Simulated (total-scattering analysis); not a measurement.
# Simulated diffraction from liquid Cu₇₁Ta₂₉

600 atoms of liquid Cu₇₁Ta₂₉ at 2200 K were simulated by classical molecular dynamics, EAM Cu-Ta potential (Zhou, Johnson and Wadley, Phys. Rev. B 69, 144113 (2004)). The density is 10.49 g/cm³. All curves are averages over 8.0 ps. How it was made: 600 atoms placed at random at 10.7 g/cm³, melted at 4440 K for 8 ps, cooled at 50 K/ps. Whether it lies above its melting point isn't tested.

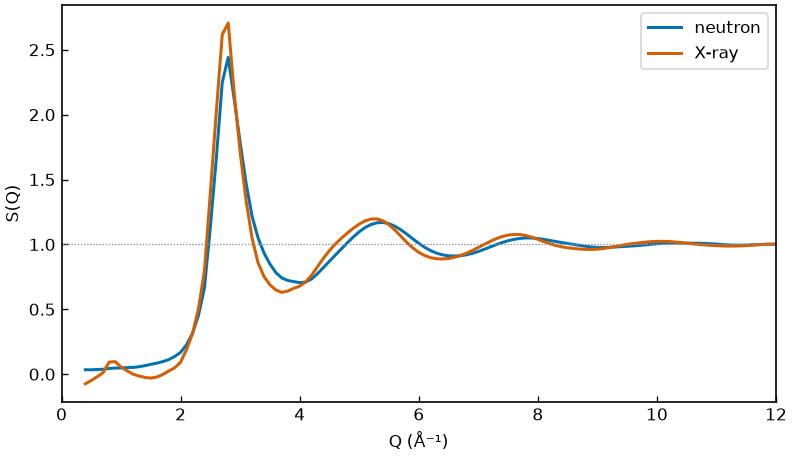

The X-ray curve is highest at Q = 2.76 Å⁻¹ (S ≈ 2.8), the neutron curve at 2.78 Å⁻¹ (S ≈ 2.5). The two differ because they weigh the pairs of atoms differently: Ta–Ta counts for 26 % with X-rays (at Q = 0, by the numbers of electrons) and 7 % with neutrons, Cu–Cu for 24 % and 53 %. S(Q) may fall below zero in this (Faber–Ziman) form, because a smooth part from the difference between the atoms, ⟨f²⟩ − ⟨f⟩², is taken off first.

Measured cost: 79 s on 1 thread of Arm Neoverse V1, shared host (LAMMPS, dynamics of 65988 steps in all, Ta22Cu53, 600 atoms).
